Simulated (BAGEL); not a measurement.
**SeF (Selenium monofluoride) at ROHF/6-31G(d) (density fitting with cc-pvqz-jkfit, spherical functions)**

What is the energy change on altering one bond length of SeF (Selenium monofluoride) at ROHF/6-31G* (density fitting with cc-pvqz-jkfit, spherical functions)? 

Program for the calculation: BAGEL 1.2.2.

8 further runs of the same task are left out: 4 that didn't finish, 4 set aside as unsound or not needed.

## Step 1: The molecule

SeF: 2 atoms, total charge 0, spin state doublet. As SMILES, `F[Se]`. The shape is that of a PBE0-D4/def2-TZVP optimisation.

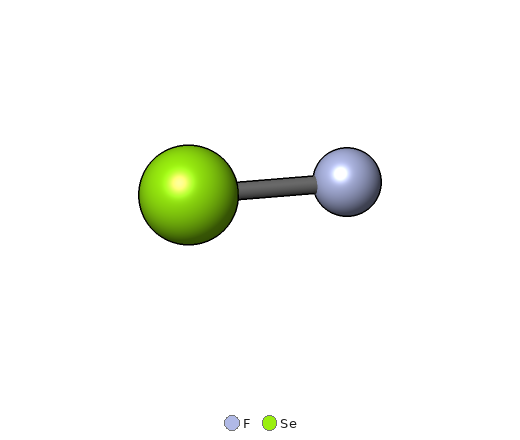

Viewed from a chosen angle; fluorine light blue, selenium green.

## Step 2: The energy at ROHF/6-31G(d) (density fitting with cc-pvqz-jkfit, spherical functions)

Input file input.json:

```json
{ "bagel": [

{
  "title": "molecule",
  "basis": "6-31gs.json",
  "df_basis": "cc-pvqz-jkfit",
  "angstrom": "true",
  "geometry": [
    { "atom": "F", "xyz": [    0.000000,    0.000000,    0.035070 ] },
    { "atom": "Se", "xyz": [    0.000000,    0.000000,    1.772540 ] }
  ]
},
{ "title": "rohf", "nopen": 1 },
{ "title": "print", "file": "orbitals.molden", "orbitals": "true" }

]}
```

The basis set 6-31G* is read from a file made from the Basis Set Exchange's data (not shown).

On the command line:

```sh
$ BAGEL_NUM_THREADS=1 BAGEL input.json > input.out
```

The program printed:

```text
* using 1 threads per process

  ===============================================================
  ===============================================================

  *** Geometry ***

  { "atom" : "F", "xyz" : [      0.000000,      0.000000,      0.066273 ] },
  { "atom" : "Se", "xyz" : [      0.000000,      0.000000,      3.349615 ] },

  Number of auxiliary basis functions:      324

  Since a DF basis is specified, we compute 2- and 3-index integrals:
    o Being stored without compression. Storage requirement is 0.005 GB

  Number of basis functions:       46
  Number of electrons      :       43

    * METHOD: MOLECULE                             0.09

  *** Open-shell HF ***

  === Nuclear Repulsion ===
    93.1977107317

      * DIIS with orbital gradients will be used.

  === ROHF iteration (6-31gs.json) ===
      0      -2498.83409421          0.04214025           0.04
      1      -2498.87664786          0.03298178           0.04
      2      -2498.89965597          0.02315102           0.04
      3      -2498.92289781          0.00091976           0.04
      4      -2498.92300058          0.00038996           0.04
      5      -2498.92303222          0.00017101           0.04
      6      -2498.92304024          0.00004013           0.04
      7      -2498.92304292          0.00000694           0.04
      8      -2498.92304328          0.00000242           0.04
      9      -2498.92304326          0.00000120           0.04
     10      -2498.92304326          0.00000030           0.04
     11      -2498.92304325          0.00000008           0.04
     12      -2498.92304324          0.00000004           0.04
     13      -2498.92304324          0.00000001           0.04
     14      -2498.92304324          0.00000000           0.04
    * SCF iteration converged.

    * S^2 (ROHF) is 0.7500

    * Permanent dipole moment:
           (   -0.000000,     0.000000,    -0.772229) a.u.

    * METHOD: ROHF                                 0.69

    * METHOD: PRINT                                0.01

  ===============================================================
```

Wall time 0.93 s (1 thread of Arm Neoverse V1, shared host).

## Step 3: The distorted shape at the same level

Input file input.json:

```json
{ "bagel": [

{
  "title": "molecule",
  "basis": "6-31gs.json",
  "df_basis": "cc-pvqz-jkfit",
  "angstrom": "true",
  "geometry": [
    { "atom": "F", "xyz": [       0.000000,       0.000000,      -0.225560 ] },
    { "atom": "Se", "xyz": [       0.000000,       0.000000,       1.772540 ] }
  ]
},

{
  "title": "rohf",
  "nopen": 1
},

{
  "title": "print",
  "file": "orbitals.molden",
  "orbitals": "true"
}

]}
```

The basis set 6-31G* is read from a file made from the Basis Set Exchange's data (not shown).

On the command line:

```sh
$ BAGEL_NUM_THREADS=1 BAGEL input.json > input.out
```

The program printed:

```text
* using 1 threads per process

  ===============================================================
  ===============================================================

  *** Geometry ***

  { "atom" : "F", "xyz" : [      0.000000,      0.000000,     -0.426247 ] },
  { "atom" : "Se", "xyz" : [      0.000000,      0.000000,      3.349615 ] },

  Number of auxiliary basis functions:      324

  Since a DF basis is specified, we compute 2- and 3-index integrals:
    o Being stored without compression. Storage requirement is 0.005 GB

  Number of basis functions:       46
  Number of electrons      :       43

    * METHOD: MOLECULE                             0.09

  *** Open-shell HF ***

  === Nuclear Repulsion ===
    81.0411022797

      * DIIS with orbital gradients will be used.

  === ROHF iteration (6-31gs.json) ===
      0      -2498.75875741          0.04941149           0.04
      1      -2498.79065354          0.04759406           0.04
      2      -2498.83050498          0.03714852           0.04
      3      -2498.89452016          0.00172932           0.04
      4      -2498.89492410          0.00066884           0.04
      5      -2498.89502706          0.00029343           0.04
      6      -2498.89505103          0.00009675           0.04
      7      -2498.89505506          0.00002201           0.04
      8      -2498.89505554          0.00000681           0.04
      9      -2498.89505557          0.00000354           0.04
     10      -2498.89505557          0.00000074           0.04
     11      -2498.89505553          0.00000020           0.04
     12      -2498.89505553          0.00000006           0.04
     13      -2498.89505553          0.00000002           0.04
     14      -2498.89505553          0.00000001           0.04
    * SCF iteration converged.

    * S^2 (ROHF) is 0.7500

    * Permanent dipole moment:
           (   -0.000000,    -0.000000,    -1.255317) a.u.

    * METHOD: ROHF                                 0.68

    * METHOD: PRINT                                0.01

  ===============================================================
```

Run time: 0.91 s. Hardware: 1 thread of Arm Neoverse V1, shared host.

## Step 4: What came out

At ROHF/6-31G* (density fitting with cc-pvqz-jkfit, spherical functions):

```
                                                          quantity           value
                                         first shape: total energy  -2498.92304 Eh
                                        first shape: dipole moment          1.96 D
                                                 first shape: ⟨S²⟩           0.750
                                     distorted shape: total energy  -2498.89506 Eh
                                    distorted shape: dipole moment          3.19 D
                                             distorted shape: ⟨S²⟩           0.750
energy change with the F1–Se2 bond stretched from 1.737 to 1.998 Å        0.762 eV
```

What this shows: With the F1–Se2 bond stretched from 1.737 to 1.998 Å the energy rises by 0.76 eV (73.5 kJ/mol). The first shape isn't relaxed at this level, so the change isn't measured from a minimum.
